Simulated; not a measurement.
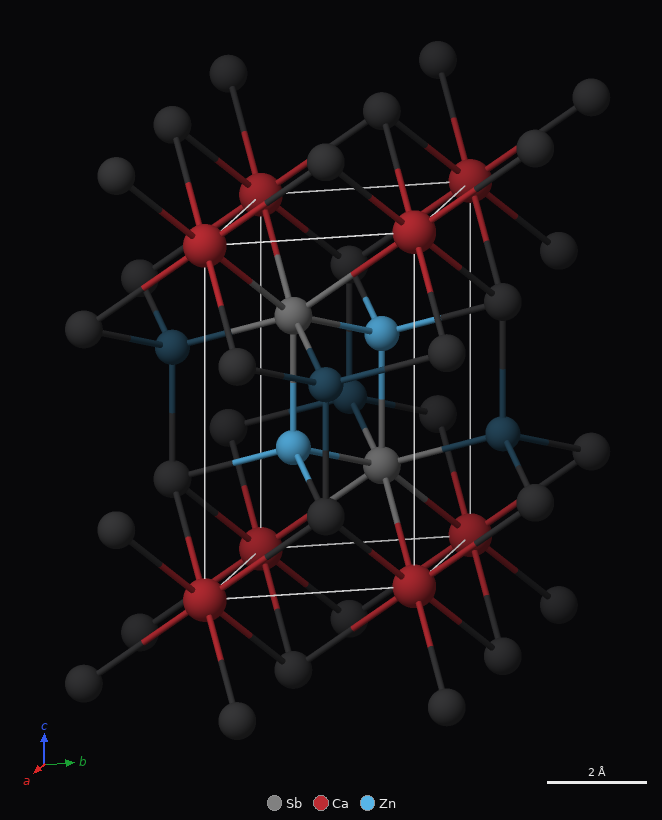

Crystal structure, ball-and-stick style, seen slightly off an axis. The conventional unit cell is drawn as a box. Atoms of adjacent cells appear where they bond to atoms in the box, in fainter colours. Cell: a = 4.38 Å, b = 4.38 Å, c = 7.38 Å, α = 90.00°, β = 90.00°, γ = 120.00°.

Note that this is a generated cell, made by putting these elements into a known structure type (the compound may or may not exist in this form), and that it hasn't been relaxed. It went into a calculation with the program.

State composition, symmetry and coordination.

Formula: CaZn2Sb2. The atoms follow space group P-3m1 (No. 164); the Bravais lattice is primitive hexagonal. It belongs to the family called CaAl₂Si₂ type. One cell contains 1 Ca, 2 Zn, 2 Sb, 5 atoms in all. Each Sb atom is coordinated by four Zn and three Ca (about 2.7 Å to Zn, 3.2 Å to Ca). Ca is linked to six Sb in an octahedral arrangement at about 3.2 Å. The Zn atoms are each bonded to four Sb in a tetrahedral arrangement at about 2.7 Å. With all bonds counted the structure is a three-dimensional framework. Leaving out the bonds to Ca, what remains is ZnSb layers parallel to (001).

Method used: unnamed code, DFT, PAW plane waves, r2SCAN. It ran with a kinetic-energy cutoff of 500 eV, k-points on a 7×7×4 grid, cold smearing of 0.032 eV, no spin polarisation.

What does the calculation say: metal or gapped?

A semiconductor at this level, with a gap of 0.22 eV on the k-mesh.

What does a Bader analysis give?

Ca +1.42 e; Zn +0.38 e; Sb -1.09 e.

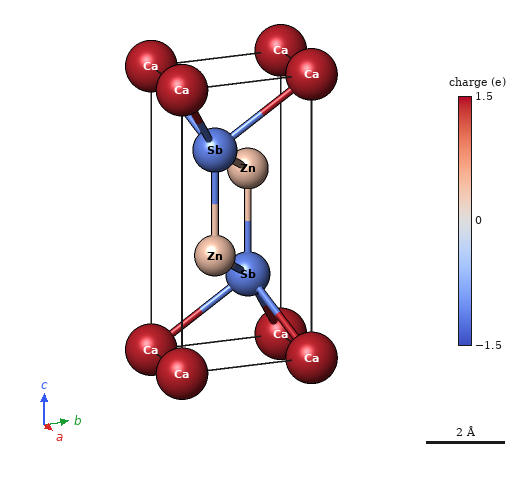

The atoms coloured by those charges. The run's cell of 5 atoms is drawn.

Are forces and stress small enough to call this relaxed?

No. The largest force is 0.10 eV/Å, on Sb. The pressure is 2.1 GPa, so the cell would expand.

The run behind this (5 atoms in its input) took 99 s (wall time) on one thread of Arm Neoverse V1. The command was `dft run input.yaml --threads 1 --pin off --max-ram 2560MiB --backend cpu --events-out ev --progress --plain --runs-dir out`. The host was shared with other jobs. The program was a development build.
